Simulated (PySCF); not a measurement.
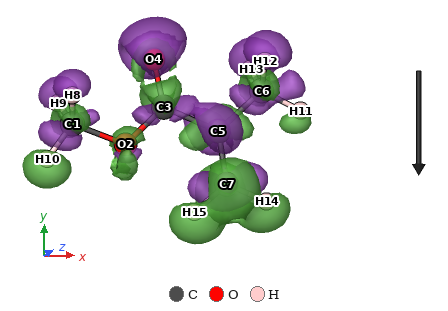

Figure. C$_{5}$H$_{8}$O$_{2}$, SMILES `COC(=O)C(C)=C`. Change of the electron density in a uniform field of 0.51 V/Å along −y (arrow), surfaces at ±0.005 e/Å³ (purple: gain, green: loss).

Level of theory: M06-2X/6-311+G** (PySCF), at a geometry from GFN2-xTB. No frequency check shows the geometry to be a minimum. The basis has diffuse s and p functions alone, which still leaves polarisabilities too small, most of all across bonds.

The field was applied in both directions; the picture shows the one opposite to the script's first.

Q: How large is the response?

A: The induced dipole is 1.94 D (along the field); α along this axis, from the fields in both directions, is 77 bohr³ (11.4 Å³).

Time and hardware: the PySCF run behind this (15 atoms in its input) took 2.7 min (wall time) on one thread of Intel Xeon Platinum 8259CL (Skylake/Cascade Lake). The host was shared with other jobs, which can slow a run.
